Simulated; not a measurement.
# Structural relaxation of random alloy of the diamond Si-Ge line, x = 0.75 (64 atoms), part 2 of 3

How does random alloy of the diamond Si-Ge line, x = 0.75 (64 atoms) relax, and what do bonds, charges and levels look like afterwards?

Kohn-Sham DFT, PBE, PAW (set soft_2), plane waves.

The cell: 16 Si and 48 Ge. The host structure and its lattice constant were typed by rule, without a check against the phase diagram. Only the Γ point is sampled in the main run, in a cell whose shortest periodic width is 11 Å.

So far. Step 3 (Cell and atoms relaxed): The relaxation changed the energy by -13.2 meV/atom, and atoms moved by 0.053 Å r.m.s., 0.11 Å at most.

## 4. Local order after relaxation

Bonds before and after, by the cutoffs listed below:

```
 pair  bonds before  bonds after  mean before (Å)  mean after (Å)  spread before (Å)  spread after (Å)
Ge-Ge            72           72            2.462           2.480              0.027             0.009
Ge-Si            48           48            2.464           2.438              0.026             0.012
Si-Si             8            8            2.464           2.402              0.029             0.008
```

Density 4.46 g/cm³, 22.90 Å³ an atom.

Pair distribution functions g(r), in bins of 0.2 Å:

```
r (Å)  total  Ge-Ge  Ge-Si  Si-Si
 2.30   0.25   0.00   0.00   4.04
 2.50   5.79   5.93   6.15   2.33
 2.70   0.00   0.00   0.00   0.00
 2.90   0.00   0.00   0.00   0.00
 3.10   0.00   0.00   0.00   0.00
 3.30   0.00   0.00   0.00   0.00
 3.50   0.00   0.00   0.00   0.00
 3.70   0.00   0.00   0.00   0.00
 3.90   2.05   1.74   2.32   3.19
 4.10   4.73   5.16   4.01   5.05
 4.30   0.00   0.00   0.00   0.00
 4.50   0.00   0.00   0.00   0.00
 4.70   4.91   4.75   5.39   3.51
 4.90   0.02   0.02   0.03   0.00
 5.10   0.00   0.00   0.00   0.00
 5.30   0.00   0.00   0.00   0.00
 5.50   0.03   0.05   0.00   0.00
 5.70   1.67   1.58   1.89   1.13
 5.90   0.00   0.00   0.00   0.00
 6.10   1.65   1.63   1.61   2.15
 6.30   1.21   1.23   1.25   0.70
 6.50   0.00   0.00   0.00   0.00
 6.70   0.00   0.00   0.00   0.00
 6.90   3.93   3.79   4.18   3.58
 7.10   0.59   0.67   0.53   0.37
 7.30   1.93   1.94   2.03   1.25
 7.50   0.75   0.66   0.90   0.66
 7.70   0.00   0.00   0.00   0.00
```

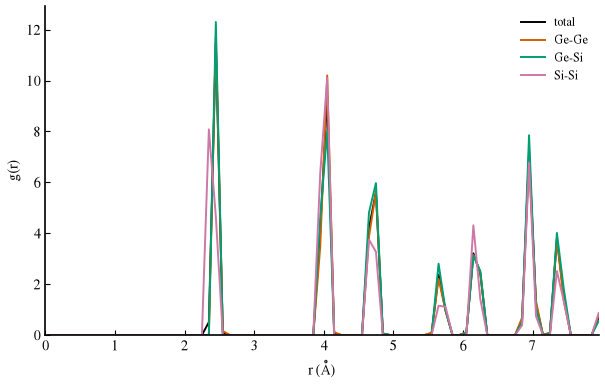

Pair distribution functions.

Bonds by pair of elements; cutoffs follow the first minimum of g(r), held within bounds set by covalent radii, and pairs that aren't listed don't count as bonded:

```
pair A-B  cutoff (Å)  bonds  mean length (Å)  spread (Å)  shortest (Å)  B about A  A about B
   Ge-Ge        2.88     72             2.48       0.009          2.46          3          3
   Ge-Si        2.88     48             2.44       0.012          2.42          1          3
   Si-Si        2.83      8             2.40       0.008          2.39          1          1
```

How many atoms have how many bonded neighbours:

```
element  mean   4
     Ge     4  48
     Si     4  16
```

Bond angles (no mean is given where the spread exceeds 20°):

```
   angle  count  mean (°)  spread (°)
Ge-Ge-Ge    166       109         0.8
Ge-Ge-Si    100       110         0.9
Ge-Si-Ge     55       109         0.9
Ge-Si-Si     34       110           1
Si-Ge-Si     22       111         1.1
```

Rings of the network by King's shortest-path rule, up to 12 atoms, one path for each pair of neighbours; H, halogens, alkali and alkaline-earth atoms are left out, and the last column divides by all other atoms, bonded or not:

```
ring size (atoms)  rings  per network atom
                6    128                 2
```

With the cutoffs above, all Ge atoms have 4 and all Si atoms have 4 bonded neighbours. The Ge-Ge-Ge angle averages 109° with a spread of 0.8°. All rings counted have 6 atoms.

## 5. Single point at the relaxed geometry

The electronic structure is read at the final geometry, in a run of its own.

input.yaml

```yaml
crystal:
  lattice:
    - [11.35936, 0.00117, 0.00175]
    - [0.00117, 11.3593, -0.0006]
    - [0.00175, -0.0006, 11.35992]
  atoms:
    - { symbol: Si, position: [0.00167, 0.99976, 0.00094] }
    - { symbol: Ge, position: [0.12523, 0.12597, 0.12589] }
    - { symbol: Si, position: [0.00257, 0.25247, 0.25349] }
    - { symbol: Si, position: [0.12178, 0.376, 0.37659] }
    [... 54 atom lines left out ...]
    - { symbol: Ge, position: [0.49714, 0.74776, 0.75189] }
    - { symbol: Ge, position: [0.62365, 0.87606, 0.87503] }
    - { symbol: Ge, position: [0.75133, 0.49955, 0.74817] }
    - { symbol: Ge, position: [0.87852, 0.62622, 0.87163] }
    - { symbol: Ge, position: [0.75195, 0.749, 0.5005] }
    - { symbol: Ge, position: [0.87736, 0.8739, 0.62668] }
kpoints:
  mp_grid: { grid: [1, 1, 1] }
hamiltonian:
  xc: pbe
scf:
  occupations: { method: fermi_dirac, width: 0.025 }
output:
  forces: true
  stress: true
  populations: true
  dos:
    method: { smearing: { sigma: 0.08 } }
    de: 0.05
    projected: { site_lists: { Ge: [Ge], Si: [Si] } }
  eigenvalues: true
  write_density: true
  write_potential: true
  volumetric_format: npy
```

Started as:

```
$ dft run input.yaml --threads 4 --pin off --max-ram 8192MiB --backend cpu --events-out ev --progress --plain --runs-dir out
```

Numbers of over 12 decimals in the logs are rounded to 6 here.

Log:

```text
[...]
Crystal: 64 atoms, lattice volume = 1465.820 Å³
Basis set: ecut = 420 eV, 28545 PW (Γ), exchange–correlation on 160×160×160 points (8 copies of the dense FFT grid, shifted against one another)
Bands: 442, of which v1, the nominal top of the filled ones, is band 368 counted from 1 (367 counted from 0)
Symmetry: 1 space group operations
[...]
k-points: 1
[...]
SCF iter   1: F=—  HF=-216322.916339 eV  |F-HF|=—  |Δ(HF+E_count)|=         —  Δρ=2.19e-3  dr2=8.26e-2  ethr=1.77e-3  ⟨swp⟩=6.0  Hψ=1639  notcnv=0  defer=5
[...]
SCF iter   8: F=-216322.883492 eV  HF=-216322.883492 eV  |F-HF|=2.50e-9  |Δ(HF+E_count)|=   4.83e-8  Δρ=6.65e-7  dr2=1.13e-8  ethr=1.36e-11  ⟨swp⟩=17.0  Hψ=3583  notcnv=0
SCF 1 converged in 8 iterations: F = -216322.883492 eV  dr2 = 1.13e-8
[...]
SCF converged after 8 iterations
Free energy (F): -216322.883492 eV
[...]
Internal energy: -216322.872682 eV  (E = F + TS)
E sigma→0 (E₀):  -216322.878087 eV
Entropy (-TS):   -0.010810 eV (-0.169 meV/atom)
Fermi energy:    7.707438 eV
[...]
--- Forces (eV/Å), atoms counted from 1 ---
  atom   1  Si     0.00000703     0.00055213    -0.00051325
  atom   2  Ge     0.00012640    -0.00046524    -0.00110740
  atom   3  Si     0.00065674    -0.00008665     0.00024724
  atom   4  Si     0.00253943     0.00061594     0.00012208
  atom   5  Si     0.00020211     0.00021332     0.00083651
  atom   6  Ge    -0.00258158    -0.00049079    -0.00232630
  atom   7  Si     0.00030930    -0.00055987    -0.00075997
  atom   8  Ge    -0.00077235     0.00019245    -0.00035488
  atom   9  Ge     0.00022040     0.00125506     0.00187822
  atom  10  Ge    -0.00159153     0.00044205    -0.00147348
  atom  11  Ge    -0.00022824     0.00065152    -0.00099831
  atom  12  Ge    -0.00163500     0.00009810     0.00048878
  atom  13  Ge    -0.00032745     0.00072258     0.00083430
  atom  14  Ge    -0.00015223    -0.00099996     0.00093858
[...]
atom  63  Ge    -0.00097056     0.00000979     0.00014810
  atom  64  Ge     0.00036894     0.00054852    -0.00161779
  max |Σ_I F_I| component: 5.69e-6 eV/Å
--- Stress (GPa, compression-positive) ---
        0.001331       0.000662       0.001548
        0.000662      -0.000462      -0.001592
        0.001548      -0.001592       0.000701
  P = ⅓ Tr σ = 0.0005 GPa (0.005 kbar)
--- Band table (eV) ---
[...]
--- Löwdin populations: 64 sites ---
  site symbol       q [e]
     0     Si      3.8968
     1     Ge     14.0496
     2     Si      3.9097
[...]
63     Ge     13.9914
  spilling = 0.002030 (of n_electrons = 736.000000)
```

Run time: 30 s. Hardware: 4 threads of Arm Neoverse V1, shared host; peak memory 2 GiB; 1.9 min of CPU time.

Numbers from this run:

```
free energy                                      : -216322.8835 eV
free energy per atom                             : -3380.0451 eV/atom
SCF cycles                                       : 8
pressure                                         : 0.0005235 GPa
r.m.s. force component                           : 0.00093 eV/Å
longest force                                    : 0.00351 eV/Å
Fermi energy                                     : 7.707 eV
gap (highest filled to lowest empty level) : 0.2285 eV
spilling of the projection                       : 0.00203
```

Löwdin charges by element (they lack the spilled electrons, 0.023 e an atom on average):

```
element  coordination  atoms  mean charge (e)  spread    least    most
     Ge           all     48           0.0017  0.0189  -0.0496  0.0309
     Si           all     16           0.0884  0.0188   0.0495   0.114
```

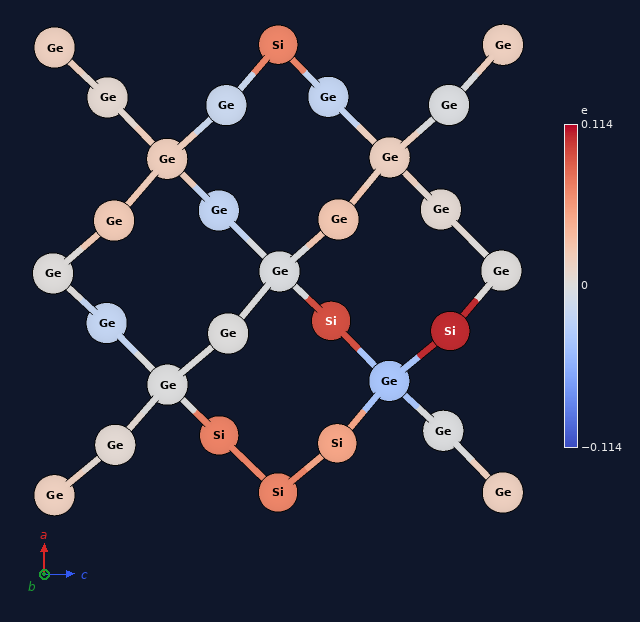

Atoms coloured by Löwdin charge. Drawn is a slice 5 Å thick, seen along the normal of the ac plane.

Charge against the make-up of the first shell:

```
Ge neighbours of Si  atoms  mean charge (e)
                  1      1             0.05
                  2      4            0.067
                  3      5            0.091
                  4      6            0.107
```

Density of states as counts of states in windows of 1 eV (from the Fermi level), total and the larger projections:

```
from (eV)  to (eV)  total  Ge p  Si p  Ge s  Si s
      -18      -13    0.0   0.0   0.0   0.0   0.0
      -13      -12    2.0   0.0   0.0   1.6   0.4
      -12      -11   12.0   2.2   0.7   7.5   1.5
      -11      -10   32.0   6.0   2.1  18.5   5.2
      -10       -9    0.0   0.0   0.0   0.0   0.0
       -9       -8   36.0   9.0   3.3  18.1   5.5
       -8       -7    8.0   3.8   1.3   2.0   0.8
       -7       -6   23.0   7.8   2.9   9.0   3.2
       -6       -5    1.0   0.4   0.1   0.2   0.3
       -5       -4   13.5   4.3   2.4   4.7   1.9
       -4       -3   54.9  39.7  13.5   1.0   0.4
       -3       -2   21.6  14.9   6.6   0.0   0.0
       -2       -1   45.9  36.2   9.4   0.0   0.0
       -1        0    6.0   4.7   1.0   0.1   0.0
        0        1   31.3  11.7   5.0   9.5   2.9
        1        2   21.8  10.6   3.8   4.6   1.3
        2        3   22.9  11.2   3.5   3.4   1.5
        3        4   20.3  11.0   4.6   1.0   0.2
```

Between -25 and -18 eV lie 480 more states.

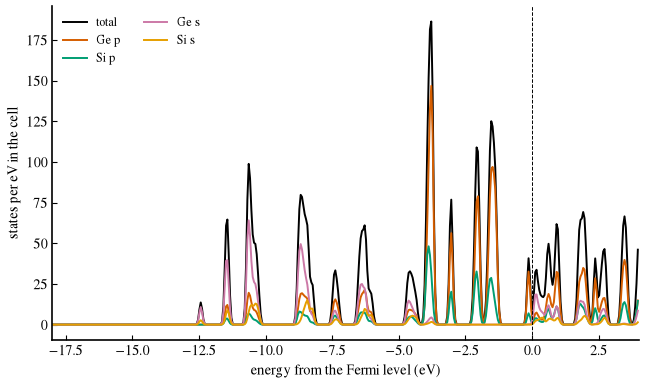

Total and projected density of states, with the broadening of the input.

The levels nearest the highest filled one (over half full), pooled over k-points and spins:

```
level less the highest filled one (eV)  occupation
                                 -1.24           2
                                 -1.22           2
                                 -1.19           2
                               -0.0085        1.99
                               -0.0053        1.99
                                     0        1.99
                                 0.229       0.029
                                 0.262       0.008
                                 0.317       0.001
                                 0.411           0
                                 0.525           0
                                 0.651           0
```

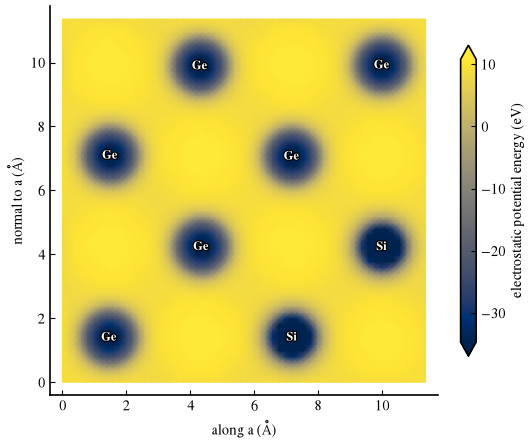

Electrostatic potential energy in the ac plane at fractional y = 0.000, with atoms of Si and Ge within 0.2 Å of it. With pseudopotentials it is smooth inside the atoms' cores, unlike the true potential. The map starts off the cell's origin, so that atoms lie inside it.

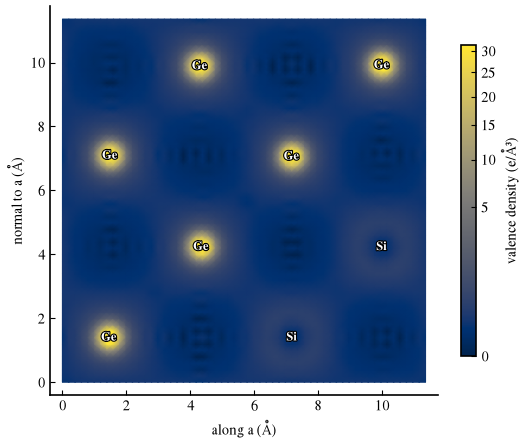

Valence density in the ac plane at fractional y = 0.000, with atoms of Si and Ge within 0.2 Å of it. It is the smooth field of the valence electrons, not physical close to the nuclei. The map starts off the cell's origin, so that atoms lie inside it. The colour scale is stretched toward low values.

Mean Löwdin charges: Ge +0.00, Si +0.09 e. Charges this small depend on the projection, at times even in sign. The charge on Si changes by +0.020 e for each Ge neighbour that takes the place of another kind, on average. Just under the Fermi level the largest share is Ge p (81 % of the projected weight), just over it Ge s (54 % of the projected weight).

The surroundings of Ge2, whose charge lies farthest from its element's mean, nearest first, numbered as they follow in the input and with coordinates relative to it.

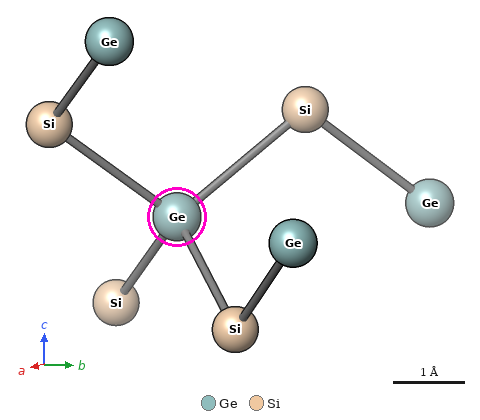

The atoms of the table, within 4.0 Å (arrows a, b, c point along x, y, z); some may hide others; the central atom is ringed.

```
atom      x      y      z  distance (Å)  bonds  Löwdin charge (e)
 Ge2   0.00   0.00   0.00          0.00      4              -0.05
 Si5   1.41  -1.42   1.41          2.45      4               0.10
 Si7   1.42   1.40  -1.42          2.45      4               0.11
 Si1  -1.40  -1.43  -1.42          2.46      4               0.10
 Si3  -1.39   1.44   1.45          2.47      4               0.09
 Ge8   2.82   2.79   0.00          3.97      4              -0.02
Ge40  -2.81   2.81   0.02          3.97      4               0.01
 Ge6   2.83   0.00   2.79          3.97      4              -0.01
```

The column of bonds counts only the pairs Ge-Ge within 2.88 Å, Ge-Si within 2.88 Å, Si-Si within 2.83 Å; other neighbours, such as metal atoms beside each other in a compound, aren't counted, and periodic images can show an atom twice.

## 6. K-mesh 2×2×2

Large cells are often run on few k-points; this run checks whether the reference had enough.

Edit input.yaml of step 5 so:

```diff
@@ -8,3 +8,3 @@
 kpoints:
-  mp_grid: { grid: [1, 1, 1] }
+  mp_grid: { grid: [2, 2, 2] }
 hamiltonian:
@@ -22,4 +22 @@
   eigenvalues: true
-  write_density: true
-  write_potential: true
-  volumetric_format: npy
```

Log:

```text
[...]
Crystal: 64 atoms, lattice volume = 1465.820 Å³
Basis set: ecut = 420 eV, 28545 PW (Γ), exchange–correlation on 160×160×160 points (8 copies of the dense FFT grid, shifted against one another)
Bands: 442, of which v1, the nominal top of the filled ones, is band 368 counted from 1 (367 counted from 0)
Symmetry: 1 space group operations
[...]
k-points: 8
[...]
SCF iter   1: F=—  HF=-216330.934568 eV  |F-HF|=—  |Δ(HF+E_count)|=         —  Δρ=1.31e-3  dr2=5.56e-2  ethr=1.77e-3  ⟨swp⟩=5.8  Hψ=12475  notcnv=0  defer=235
[...]
SCF iter   8: F=—  HF=-216330.911567 eV  |F-HF|=—  |Δ(HF+E_count)|=   1.56e-6  Δρ=4.99e-6  dr2=9.44e-7  ethr=1.41e-9  ⟨swp⟩=2.0  Hψ=3679  notcnv=0  defer=362
SCF iter   9: F=-216330.911567 eV  HF=-216330.911567 eV  |F-HF|=7.60e-9  |Δ(HF+E_count)|=   2.29e-7  Δρ=2.18e-6  dr2=6.06e-8  ethr=1.36e-11  ⟨swp⟩=9.4  Hψ=16868  notcnv=0
SCF 1 converged in 9 iterations: F = -216330.911567 eV  dr2 = 6.06e-8
[...]
SCF converged after 9 iterations
Free energy (F): -216330.911567 eV
[...]
Internal energy: -216330.910291 eV  (E = F + TS)
E sigma→0 (E₀):  -216330.910929 eV
Entropy (-TS):   -0.001277 eV (-0.020 meV/atom)
Fermi energy:    7.665575 eV
[...]
Σ components = -216330.911567   (vs F -216330.911567, Δ=0.00e0)
--- Forces (eV/Å), atoms counted from 1 ---
  atom   1  Si    -0.00792167     0.00265828     0.00942116
  atom   2  Ge    -0.00557467    -0.03095645     0.01355984
  atom   3  Si     0.02671917    -0.00981853     0.00780841
  atom   4  Si    -0.02096930    -0.00444515     0.01160946
[...]
atom  64  Ge    -0.00689057    -0.00671021     0.01667136
  max |Σ_I F_I| component: 6.94e-6 eV/Å
--- Stress (GPa, compression-positive) ---
       -0.136728      -0.006280      -0.006885
       -0.006280      -0.139932      -0.002236
       -0.006885      -0.002236      -0.142999
  P = ⅓ Tr σ = -0.1399 GPa (-1.399 kbar)
--- Band table (eV; the first three rows and the last of 8) ---
[...]
--- Löwdin populations: 64 sites ---
  site symbol       q [e]
     0     Si      3.9016
     1     Ge     14.0421
     2     Si      3.9171
[...]
63     Ge     13.9952
  spilling = 0.002053 (of n_electrons = 736.000000)
```

Run time: 5.6 min. Hardware: 4 threads; peak memory 5.9 GiB; 19 min of CPU time.

The program notes that it cut back its work space to fit the memory limit.

Geometry and reference: those of the single point at the relaxed geometry.

Forces differ from those of the single point at the relaxed geometry by 16 meV/Å r.m.s.; the energy by -125 meV/atom and the pressure by -0.14 GPa. It took 5.6 min and 9 cycles; the reference's time can't be set against it, since the two runs asked for unlike analyses.

(Continued in part 3 of 3.)

[Logs are printed without paths, hosts, clocks, repeated set-up lines and the standing remarks that a program may print on its own settings, such as how far it seeks lower states.]

[Hosts, paths, dates, database ids (printed as entryN), source tags and the programs' standing remarks are cut or masked in the printed files.]
